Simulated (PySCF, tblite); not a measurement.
# BF₂H₂Sn radical: EPR parameters

Aim: compute the EPR parameters of BF₂H₂Sn radical (`F[B](F)[SnH2]`).

Computed with tblite 0.8.0 and PySCF 2.14.0 and routines of our own; the level stands in each step. Atoms count from 0.

## Step 1: The system as given

6 atoms, charge 0, multiplicity 2; geometry from: force field or distance geometry start.

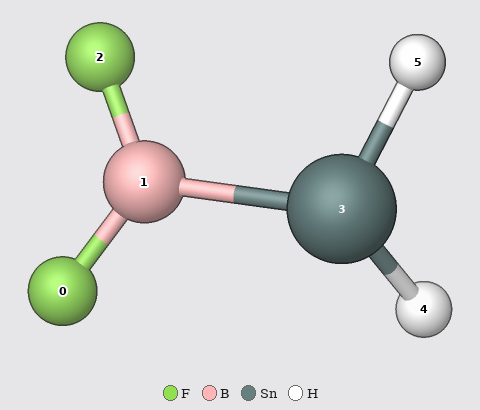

The starting geometry (fluorine green, boron pink, tin teal, hydrogen white); sticks join atoms by distance alone.

## Step 2: Optimising the geometry with GFN2-xTB

Job settings and geometry (Å):

```
{"job": {"kind": "relax", "xc": "GFN2-xTB", "basis": "xTB"}, "charge": 0, "multiplicity": 2}
F     -1.847900    -1.233000     0.454000
B     -1.097100    -0.057600     0.074600
F     -1.739700     1.059200    -0.536100
Sn     1.089900     0.010200     0.460600
H      1.870100    -1.309000    -0.383500
H      1.727900     1.532200    -0.091100
```

Started as:

```sh
$ OMP_NUM_THREADS=1 python heavy_run.py task.json out
```

This one command runs all jobs of the session in turn.

What it wrote:

```text
step      E/eV     max force
  0    -376.40558    3.586
  1    -376.79731    2.320
  2    -376.91163    2.759
  3    -377.00144    0.728
  4    -377.04405    0.627
  5    -377.10854    0.533
  6    -377.11376    0.315
  7    -377.12846    0.423
  8    -377.13772    0.410
  9    -377.14474    0.300
 10    -377.14810    0.237
 11    -377.15196    0.216
 12    -377.15456    0.193
 13    -377.15575    0.095
 14    -377.15607    0.048
 15    -377.15625    0.053
 16    -377.15645    0.067
 17    -377.15660    0.047
 18    -377.15672    0.043
 19    -377.15683    0.035
 20    -377.15694    0.048
 21    -377.15702    0.036
 22    -377.15706    0.018
 23    -377.15709    0.018
 24    -377.15713    0.041
 25    -377.15724    0.075
 26    -377.15745    0.107
 27    -377.15774    0.105
 28    -377.15794    0.058
 29    -377.15803    0.025
 30    -377.15811    0.042
 31    -377.15820    0.058
 32    -377.15839    0.084
 33    -377.15869    0.097
 34    -377.15904    0.078
 35    -377.15934    0.053
 36    -377.15951    0.031
 37    -377.15959    0.036
 38    -377.15967    0.042
 39    -377.15982    0.053
 40    -377.16012    0.068
 41    -377.16065    0.103
 42    -377.16113    0.155
 43    -377.16165    0.082
 44    -377.16228    0.052
 45    -377.16254    0.054
 46    -377.16266    0.048
 47    -377.16282    0.046
 48    -377.16296    0.029
 49    -377.16306    0.042
 50    -377.16310    0.050
 51    -377.16314    0.025
 52    -377.16317    0.022
 53    -377.16325    0.027
 54    -377.16337    0.036
 55    -377.16354    0.034
 56    -377.16370    0.026
 57    -377.16378    0.021
 58    -377.16380    0.009
```

The steps of the relaxation: (not every step is listed)

| step | energy from step 0 (eV) | largest force (eV/Å) |
| --- | --- | --- |
| 0 | 0.0000 | 3.5860 |
| 1 | -0.3917 | 2.3203 |
| 2 | -0.5061 | 2.7590 |
| 3 | -0.5959 | 0.7283 |
| 4 | -0.6385 | 0.6271 |
| 5 | -0.7030 | 0.5331 |
| 6 | -0.7082 | 0.3146 |
| 7 | -0.7229 | 0.4231 |
| 8 | -0.7321 | 0.4101 |
| 12 | -0.7490 | 0.1935 |
| 16 | -0.7509 | 0.0668 |
| 20 | -0.7514 | 0.0478 |
| 24 | -0.7516 | 0.0415 |
| 28 | -0.7524 | 0.0578 |
| 32 | -0.7528 | 0.0839 |
| 36 | -0.7539 | 0.0314 |
| 40 | -0.7545 | 0.0683 |
| 44 | -0.7567 | 0.0519 |
| 48 | -0.7574 | 0.0285 |
| 52 | -0.7576 | 0.0224 |
| 53 | -0.7577 | 0.0266 |
| 54 | -0.7578 | 0.0359 |
| 55 | -0.7580 | 0.0338 |
| 56 | -0.7581 | 0.0256 |
| 57 | -0.7582 | 0.0206 |
| 58 | -0.7582 | 0.0093 |

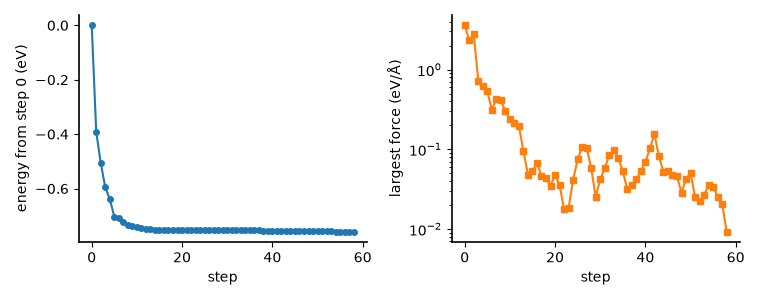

Energy and largest force along the relaxation.

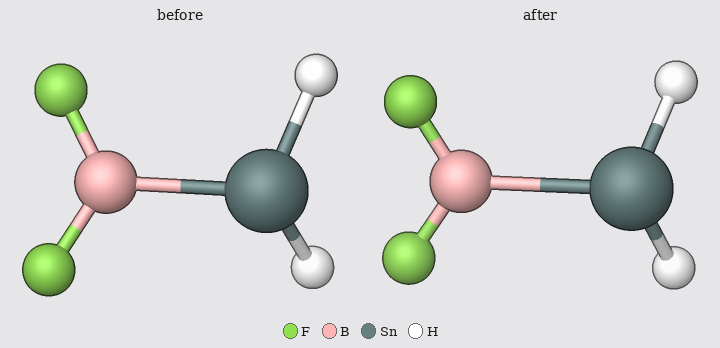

The geometry before (left) and after (right).

Distances of close pairs at the start and the end, largest changes first:

| bond | before (Å) | after (Å) | change (Å) |
| --- | --- | --- | --- |
| B1–Sn3 | 2.222 | 2.377 | +0.155 |
| F0–B1 | 1.445 | 1.310 | -0.136 |
| B1–F2 | 1.426 | 1.310 | -0.116 |
| Sn3–H5 | 1.740 | 1.748 | +0.007 |
| Sn3–H4 | 1.750 | 1.748 | -0.002 |

The final coordinates are the input of the step that follows.

## Step 3: Harmonic vibrations with GFN2-xTB

Job settings and geometry (Å):

```
{"job": {"kind": "ir", "xc": "GFN2-xTB", "basis": "xTB"}, "charge": 0, "multiplicity": 2}
F     -1.797812    -1.174660     0.043707
B     -1.144188    -0.039877     0.070127
F     -1.891220     1.014322    -0.143364
Sn     1.160459     0.105516     0.631974
H      1.890713    -1.249398    -0.195564
H      1.785172     1.346087    -0.428454
```

What it wrote:

```text
mode    cm-1     km/mol
  1      57.4     16.04
  2     146.4      0.33
  3     176.5     10.64
  4     255.2     34.10
  5     400.8     39.68
  6     496.4     74.38
  7     520.4     32.96
  8     714.6    278.95
  9    1153.5    557.07
 10    1285.8    279.30
 11    1361.3    598.86
 12    1529.8    660.86
```

The strongest bands and the atoms that carry them (share of the mass-weighted mode):

| cm⁻¹ | km/mol | atoms |
| --- | --- | --- |
| 255 | 34.1 | B1 57 %, H5 14 %, H4 14 % |
| 401 | 39.7 | H4 47 %, H5 46 % |
| 496 | 74.4 | F2 37 %, F0 37 %, B1 24 % |
| 715 | 278.9 | H4 49 %, H5 49 % |
| 1154 | 557.1 | B1 57 %, F0 21 %, F2 21 % |
| 1286 | 279.3 | B1 71 %, F2 15 %, F0 14 % |
| 1361 | 598.9 | H4 49 %, H5 49 % |
| 1530 | 660.9 | H5 49 %, H4 49 % |

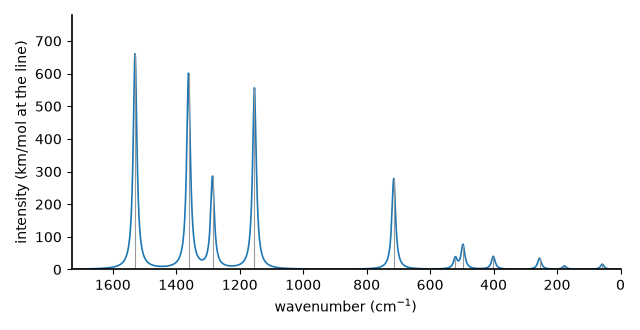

The infrared spectrum from these modes, unscaled. Lines are broadened to a width of 14 cm⁻¹ (Lorentzian).

## Step 4: EPR parameters: PBE0/pcH-1 Sn:dyall-v2z, spin–orbit

The job, as its differences from that of step 3:

```diff
@@ -1,2 +1,2 @@
-{"job": {"kind": "ir", "xc": "GFN2-xTB", "basis": "xTB"}, "charge": 0, "multiplicity": 2}
+{"job": {"kind": "hepr", "xc": "PBE0", "basis": {"default": "pcH-1", "Sn": "dyall-v2z"}, "rel": "so"}, "charge": 0, "multiplicity": 2}
 F     -1.797812    -1.174660     0.043707
```

Method: PBE0/pcH-1 Sn:dyall-v2z EPR parameters from three collinear SCF solutions, X2C with spin-orbit coupling, screened-nuclear two-electron part, Gaussian nuclei, gas phase.

What it wrote:

```text
spin-free SCF
coarse grid: 28752 points
cycle   1  E = -6401.9551840044  dE =  2.241e-02  |g| = 4.453e-01  |ddm| = 1.580e+00
cycle   2  E = -6401.8927254082  dE =  6.246e-02  |g| = 6.531e-01  |ddm| = 5.017e-01
cycle   3  E = -6402.0141860959  dE = -1.215e-01  |g| = 1.921e-02  |ddm| = 2.998e-01
cycle   4  E = -6402.0143562465  dE = -1.702e-04  |g| = 6.610e-03  |ddm| = 2.738e-02
cycle   5  E = -6402.0143886217  dE = -3.238e-05  |g| = 1.627e-03  |ddm| = 1.051e-02
cycle   6  E = -6402.0143907368  dE = -2.115e-06  |g| = 1.136e-03  |ddm| = 3.174e-03
final grid: 59208 points
cycle   7  E = -6402.0150164038  dE = -2.997e-06  |g| = 2.459e-03  |ddm| = 1.734e-03
cycle   8  E = -6402.0150163573  dE =  4.648e-08  |g| = 1.533e-03  |ddm| = 1.712e-03
cycle   9  E = -6402.0150166598  dE = -3.025e-07  |g| = 6.521e-04  |ddm| = 1.216e-03
cycle  10  E = -6402.0150167248  dE = -6.492e-08  |g| = 1.037e-04  |ddm| = 3.443e-04
cycle  11  E = -6402.0150167282  dE = -3.445e-09  |g| = 1.799e-05  |ddm| = 5.552e-05
converged SCF energy = -6402.0150167282
two-component SCF, magnetisation along principal axis 1
cycle   1  E = -6401.3670384212  dE = -6.401e+03  |FDS-SDF| = 9.771e+01
cycle   2  E = -6402.8508341819  dE = -1.484e+00  |FDS-SDF| = 3.261e-01
cycle   3  E = -6402.8513439005  dE = -5.097e-04  |FDS-SDF| = 1.122e-02
cycle   4  E = -6402.8513603853  dE = -1.648e-05  |FDS-SDF| = 6.512e-03
cycle   5  E = -6402.8513638820  dE = -3.497e-06  |FDS-SDF| = 1.576e-03
cycle   6  E = -6402.8513653174  dE = -1.435e-06  |FDS-SDF| = 5.364e-04
cycle   7  E = -6402.8513657241  dE = -4.067e-07  |FDS-SDF| = 1.882e-04
cycle   8  E = -6402.8513657699  dE = -4.581e-08  |FDS-SDF| = 1.135e-04
cycle   9  E = -6402.8513657747  dE = -4.798e-09  |FDS-SDF| = 2.304e-05
converged, E = -6402.8513657747
two-component SCF, magnetisation along principal axis 2
cycle   1  E = -6401.3670384212  dE = -6.401e+03  |FDS-SDF| = 9.771e+01
cycle   2  E = -6402.8508389326  dE = -1.484e+00  |FDS-SDF| = 3.261e-01
cycle   3  E = -6402.8513492210  dE = -5.103e-04  |FDS-SDF| = 1.121e-02
cycle   4  E = -6402.8513654323  dE = -1.621e-05  |FDS-SDF| = 6.509e-03
cycle   5  E = -6402.8513688049  dE = -3.373e-06  |FDS-SDF| = 1.557e-03
cycle   6  E = -6402.8513701252  dE = -1.320e-06  |FDS-SDF| = 5.125e-04
cycle   7  E = -6402.8513704744  dE = -3.493e-07  |FDS-SDF| = 1.739e-04
cycle   8  E = -6402.8513705111  dE = -3.662e-08  |FDS-SDF| = 1.058e-04
cycle   9  E = -6402.8513705146  dE = -3.561e-09  |FDS-SDF| = 1.854e-05
converged, E = -6402.8513705146
two-component SCF, magnetisation along principal axis 3
cycle   1  E = -6401.3670384212  dE = -6.401e+03  |FDS-SDF| = 9.771e+01
cycle   2  E = -6402.8508323389  dE = -1.484e+00  |FDS-SDF| = 3.261e-01
cycle   3  E = -6402.8513415345  dE = -5.092e-04  |FDS-SDF| = 1.122e-02
cycle   4  E = -6402.8513580939  dE = -1.656e-05  |FDS-SDF| = 6.516e-03
cycle   5  E = -6402.8513616465  dE = -3.553e-06  |FDS-SDF| = 1.587e-03
cycle   6  E = -6402.8513631343  dE = -1.488e-06  |FDS-SDF| = 5.482e-04
cycle   7  E = -6402.8513635651  dE = -4.308e-07  |FDS-SDF| = 1.931e-04
cycle   8  E = -6402.8513636124  dE = -4.728e-08  |FDS-SDF| = 1.156e-04
cycle   9  E = -6402.8513636170  dE = -4.574e-09  |FDS-SDF| = 2.222e-05
converged, E = -6402.8513636170

g tensor 1.99311 2.04960 2.05514   isotropic 2.03262

Hyperfine (MHz)
atom isotope      a_iso        A1        A2        A3
  0    19F       53.50      13.43      23.19     123.89
  1    11B      109.34     102.02     102.95     123.06
  2    19F       52.90      13.03      22.75     122.93
  3  119Sn    -5027.83   -6327.20   -4404.19   -4352.09
  4     1H       65.21      60.82      65.93      68.87
  5     1H       65.10      60.71      65.83      68.76

Field gradients (au) and densities at the nuclei (bohr^-3)
atom        Vxx        Vyy        Vzz        centre      nuclear mean
  0 F     -0.0988    -1.1728     1.2715        451.560        451.540
  1 B     -0.1130    -0.2002     0.3132         70.976         70.975
  2 F     -0.0984    -1.1724     1.2707        451.559        451.540
  3 Sn    -1.0155    -1.2172     2.2326     188492.443     183412.236
  4 H     -0.0486    -0.0507     0.0993          0.382          0.382
  5 H     -0.0486    -0.0507     0.0993          0.382          0.382
without picture change
  3 Sn                           2.4280                    399754.458
```

It took 1.8 min on 1 thread of Intel Xeon Platinum 8488C, shared host; peak memory 0.87 GiB.

In short:

| quantity | value |
| --- | --- |
| g(iso) | 2.0326 |

Mulliken spin populations:

| atom | value (e) |
| --- | --- |
| F0 | 0.01 |
| B1 | 0.11 |
| F2 | 0.01 |
| Sn3 | 0.82 |
| H4 | 0.03 |
| H5 | 0.03 |

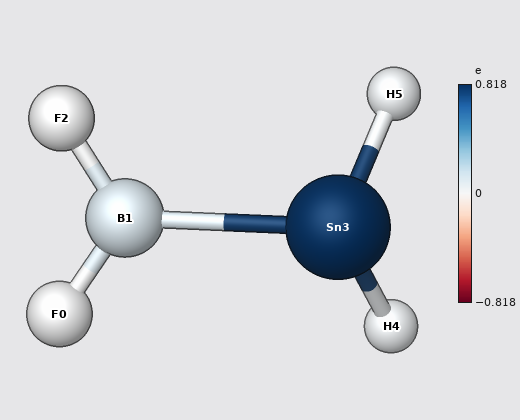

Mulliken spin populations, as colours on the atoms.

The fields below are evaluated on a grid from the run's orbitals.

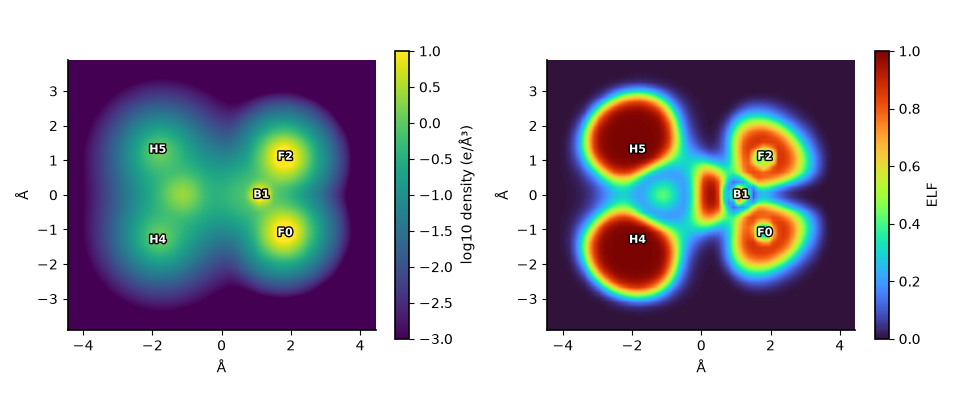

Density (left) and ELF (right) in a plane through or near 5 of the atoms.

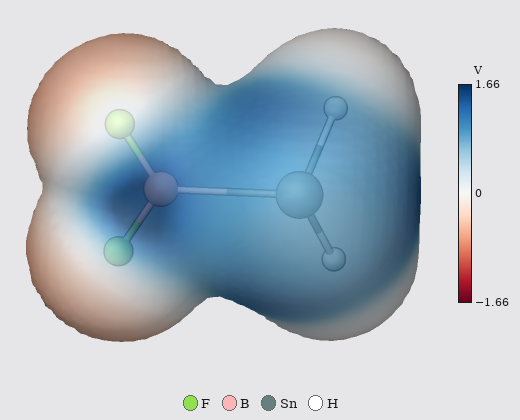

Electrostatic potential on the surface of density 0.002 e/bohr³; red is low, blue high. It runs from -0.58 V near F0 to 1.66 V near B1.

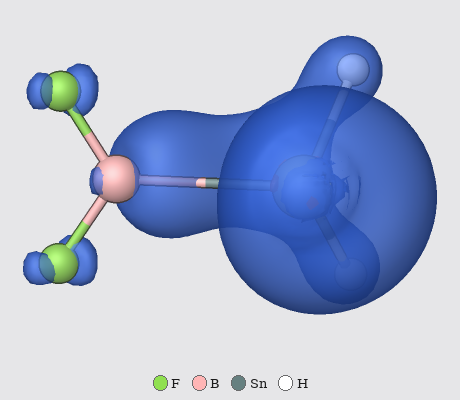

Spin density at ±0.02 e/Å³ (alpha excess blue, beta excess red).

## Step 5: EPR parameters: PBE0/pcH-1 Sn:dyall-v2z, spin-free

Job settings and geometry (Å):

```
{"job": {"kind": "hepr", "xc": "PBE0", "basis": {"default": "pcH-1", "Sn": "dyall-v2z"}, "rel": "sf"}, "charge": 0, "multiplicity": 2}
F     -1.797812    -1.174660     0.043707
B     -1.144188    -0.039877     0.070127
F     -1.891220     1.014322    -0.143364
Sn     1.160459     0.105516     0.631974
H      1.890713    -1.249398    -0.195564
H      1.785172     1.346087    -0.428454
```

With the program's defaults for keys left out, this is: PBE0/pcH-1 Sn:dyall-v2z EPR parameters from three collinear SCF solutions, X2C without spin-orbit coupling, Gaussian nuclei, gas phase.

What it wrote:

```text
spin-free SCF
coarse grid: 28752 points
cycle   1  E = -6401.9551840044  dE =  2.241e-02  |g| = 4.453e-01  |ddm| = 1.580e+00
cycle   2  E = -6401.8927254082  dE =  6.246e-02  |g| = 6.531e-01  |ddm| = 5.017e-01
cycle   3  E = -6402.0141860959  dE = -1.215e-01  |g| = 1.921e-02  |ddm| = 2.998e-01
cycle   4  E = -6402.0143562465  dE = -1.702e-04  |g| = 6.610e-03  |ddm| = 2.738e-02
cycle   5  E = -6402.0143886217  dE = -3.238e-05  |g| = 1.627e-03  |ddm| = 1.051e-02
cycle   6  E = -6402.0143907368  dE = -2.115e-06  |g| = 1.136e-03  |ddm| = 3.174e-03
final grid: 59208 points
cycle   7  E = -6402.0150164038  dE = -2.997e-06  |g| = 2.459e-03  |ddm| = 1.734e-03
cycle   8  E = -6402.0150163573  dE =  4.648e-08  |g| = 1.533e-03  |ddm| = 1.712e-03
cycle   9  E = -6402.0150166598  dE = -3.025e-07  |g| = 6.521e-04  |ddm| = 1.216e-03
cycle  10  E = -6402.0150167248  dE = -6.492e-08  |g| = 1.037e-04  |ddm| = 3.443e-04
cycle  11  E = -6402.0150167282  dE = -3.445e-09  |g| = 1.799e-05  |ddm| = 5.552e-05
converged SCF energy = -6402.0150167282
two-component SCF, magnetisation along principal axis 1
cycle   1  E = -6402.0150167249  dE = -6.402e+03  |FDS-SDF| = 2.544e-05
cycle   2  E = -6402.0150167255  dE = -5.884e-10  |FDS-SDF| = 2.146e-05
converged, E = -6402.0150167255
two-component SCF, magnetisation along principal axis 2
cycle   1  E = -6402.0150167250  dE = -6.402e+03  |FDS-SDF| = 2.544e-05
cycle   2  E = -6402.0150167255  dE = -5.766e-10  |FDS-SDF| = 2.146e-05
converged, E = -6402.0150167255
two-component SCF, magnetisation along principal axis 3
cycle   1  E = -6402.0150167250  dE = -6.402e+03  |FDS-SDF| = 2.544e-05
cycle   2  E = -6402.0150167255  dE = -5.675e-10  |FDS-SDF| = 2.146e-05
converged, E = -6402.0150167255

g tensor 2.00240 2.00253 2.00254   isotropic 2.00249

Hyperfine (MHz)
atom isotope      a_iso        A1        A2        A3
  0    19F       56.94      15.68      34.60     120.52
  1    11B      109.10     101.90     103.45     121.96
  2    19F       56.33      15.26      34.18     119.56
  3  119Sn    -5074.14   -6148.39   -4553.53   -4520.50
  4     1H       63.56      58.71      64.41      67.57
  5     1H       63.46      58.60      64.30      67.46

Field gradients (au) and densities at the nuclei (bohr^-3)
atom        Vxx        Vyy        Vzz        centre      nuclear mean
  0 F     -0.0985    -1.1728     1.2713        451.560        451.540
  1 B     -0.1129    -0.2004     0.3133         70.976         70.975
  2 F     -0.0980    -1.1724     1.2705        451.559        451.540
  3 Sn    -1.0221    -1.2214     2.2435     188379.946     183299.645
  4 H     -0.0486    -0.0508     0.0994          0.382          0.382
  5 H     -0.0486    -0.0508     0.0994          0.382          0.382
without picture change
  3 Sn                           2.4468                    399766.949
```

It took 42 s on 1 thread of Intel Xeon Platinum 8488C, shared host; peak memory 0.81 GiB.

In short:

| quantity | value |
| --- | --- |
| g(iso) | 2.0025 |

## Step 6: EPR parameters: PBE0/pcH-1 Sn:dyall-v2z, non-relativistic

Job settings and geometry (Å):

```
{"job": {"kind": "hepr", "xc": "PBE0", "basis": {"default": "pcH-1", "Sn": "dyall-v2z"}, "rel": "nr"}, "charge": 0, "multiplicity": 2}
F     -1.797812    -1.174660     0.043707
B     -1.144188    -0.039877     0.070127
F     -1.891220     1.014322    -0.143364
Sn     1.160459     0.105516     0.631974
H      1.890713    -1.249398    -0.195564
H      1.785172     1.346087    -0.428454
```

Level: PBE0/pcH-1 Sn:dyall-v2z EPR parameters from three collinear SCF solutions, non-relativistic, Gaussian nuclei, gas phase.

What it wrote:

```text
non-relativistic SCF
coarse grid: 28752 points
cycle   1  E = -6250.3643023062  dE = -1.722e+02  |g| = 4.996e+00  |ddm| = 1.982e+00
cycle   2  E = -6250.3572537445  dE =  7.049e-03  |g| = 1.673e+00  |ddm| = 8.346e-01
cycle   3  E = -6250.4551476747  dE = -9.789e-02  |g| = 9.194e-01  |ddm| = 8.983e-01
cycle   4  E = -6250.5963680984  dE = -1.412e-01  |g| = 1.573e-01  |ddm| = 4.542e-01
cycle   5  E = -6250.6023864405  dE = -6.018e-03  |g| = 3.962e-02  |ddm| = 7.902e-02
cycle   6  E = -6250.6027055323  dE = -3.191e-04  |g| = 4.089e-03  |ddm| = 2.027e-02
cycle   7  E = -6250.6027105223  dE = -4.990e-06  |g| = 9.891e-04  |ddm| = 4.960e-03
final grid: 59208 points
cycle   8  E = -6250.6028569913  dE = -2.336e-07  |g| = 1.113e-03  |ddm| = 2.871e-03
cycle   9  E = -6250.6028570107  dE = -1.945e-08  |g| = 1.235e-03  |ddm| = 2.478e-03
cycle  10  E = -6250.6028575883  dE = -5.775e-07  |g| = 1.099e-04  |ddm| = 1.196e-03
cycle  11  E = -6250.6028575929  dE = -4.651e-09  |g| = 3.493e-05  |ddm| = 1.360e-04
converged SCF energy = -6250.6028575929
two-component SCF, magnetisation along principal axis 1
cycle   1  E = -6250.6028575929  dE = -6.251e+03  |FDS-SDF| = 4.939e-05
cycle   2  E = -6250.6028575942  dE = -1.290e-09  |FDS-SDF| = 3.721e-05
converged, E = -6250.6028575942
two-component SCF, magnetisation along principal axis 2
cycle   1  E = -6250.6028575929  dE = -6.251e+03  |FDS-SDF| = 4.939e-05
cycle   2  E = -6250.6028575942  dE = -1.306e-09  |FDS-SDF| = 3.721e-05
converged, E = -6250.6028575942
two-component SCF, magnetisation along principal axis 3
cycle   1  E = -6250.6028575929  dE = -6.251e+03  |FDS-SDF| = 4.939e-05
cycle   2  E = -6250.6028575942  dE = -1.301e-09  |FDS-SDF| = 3.721e-05
converged, E = -6250.6028575942

Hyperfine (MHz)
atom isotope      a_iso        A1        A2        A3
  0    19F       43.87       7.12      24.95      99.54
  1    11B       85.44      79.05      80.70      96.56
  2    19F       43.32       6.72      24.56      98.67
  3  119Sn    -3938.46   -4896.50   -3472.10   -3446.78
  4     1H       44.75      39.64      45.54      49.08
  5     1H       44.65      39.54      45.44      48.98

Field gradients (au) and densities at the nuclei (bohr^-3)
atom        Vxx        Vyy        Vzz        centre      nuclear mean
  0 F     -0.0868    -1.1742     1.2610        445.037        445.011
  1 B     -0.1099    -0.2058     0.3157         70.668         70.667
  2 F     -0.0864    -1.1738     1.2602        445.037        445.011
  3 Sn    -0.8321    -1.0275     1.8595      87233.069      86943.078
  4 H     -0.0517    -0.0536     0.1052          0.387          0.387
  5 H     -0.0517    -0.0536     0.1053          0.387          0.387
```

Wall time 38 s (1 thread of Intel Xeon Platinum 8488C, shared host); peak memory 0.77 GiB.

## Step 7: Summary of results

```
                                                  quantity                                            value
                 strongest single infrared mode (GFN2-xTB)                            1530 cm⁻¹, 661 km/mol
                              zero-point energy (GFN2-xTB)                                    11.6 kcal/mol
      g(iso) (step 4, PBE0/pcH-1 Sn:dyall-v2z, spin–orbit)                                           2.0326
      a(iso) (step 4, PBE0/pcH-1 Sn:dyall-v2z, spin–orbit)  119Sn Sn3 -5027.8, 11B B1 109.3, 1H H4 65.2 MHz
                     surface potential, least and greatest                               -0.58 V and 1.66 V
       g(iso) (step 5, PBE0/pcH-1 Sn:dyall-v2z, spin-free)                                           2.0025
       a(iso) (step 5, PBE0/pcH-1 Sn:dyall-v2z, spin-free)  119Sn Sn3 -5074.1, 11B B1 109.1, 1H H4 63.6 MHz
a(iso) (step 6, PBE0/pcH-1 Sn:dyall-v2z, non-relativistic)   119Sn Sn3 -3938.5, 11B B1 85.4, 1H H4 44.8 MHz
```

All 12 modes are real, so the xTB geometry is a minimum. The strongest single mode, at 1530 cm⁻¹, moves mainly H5 and H4. GFN2-xTB is a fitted tight-binding method: band positions and strengths are rough. Its intensities can rank the bands wrongly. Without spin-orbit coupling g stays near the free electron's, so those rows hold no g shift.
